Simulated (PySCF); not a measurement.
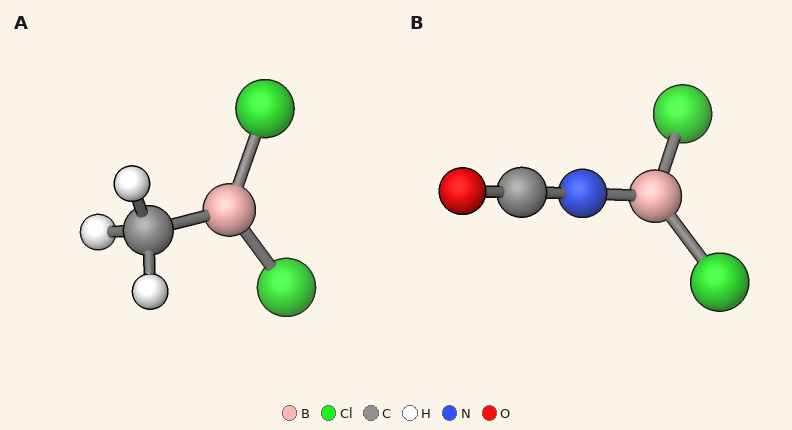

Two related species, optimised with PBE0-D3(BJ)/def2-SVP; properties computed with PySCF 2.14.0. Both: charge 0, singlet.

### Identify both.

A is BCl2Me (CB(Cl)Cl), B is BCl2(NCO) (O=C=NB(Cl)Cl).

Compare them. With PBE0/pcSseg-1: dipole moment (D), HOMO–LUMO gap (eV), HOMO energy (Kohn–Sham orbital) (eV), shielding of C (ppm), Hirshfeld charge of C (e), IAO charge of C (e). With ωB97X-D/def2-SVPD: lowest vertical singlet excitation (eV), mean static polarisability (bohr³).

```
                               quantity      A      B
                      dipole moment (D)   1.60   0.02
                     HOMO–LUMO gap (eV)   7.75   7.06
   HOMO energy (Kohn–Sham orbital) (eV)  −9.04  −9.08
                   shielding of C (ppm)  168.3   58.6
              Hirshfeld charge of C (e)  −0.20   0.28
                    IAO charge of C (e)  −0.59   0.57
lowest vertical singlet excitation (eV)   6.24   5.57
     mean static polarisability (bohr³)   53.7   63.7
```

Each is one conformer, and no frequency run is at hand to confirm it as a minimum.

Wall time of the runs with 6 to 7 atoms in the input: PBE0/pcSseg-1 NMR shielding (2 runs), 5.2 to 8 s each; TDDFT wB97X-D/def2-SVPD (2 runs), 6.2 to 11 s each; PBE0-D3(BJ)/def2-SVP geometry optimisation (2 runs), 8.3 to 21 s each. They ran on one thread (processor not recorded). The times give a sense of scale, and aren't a controlled comparison.
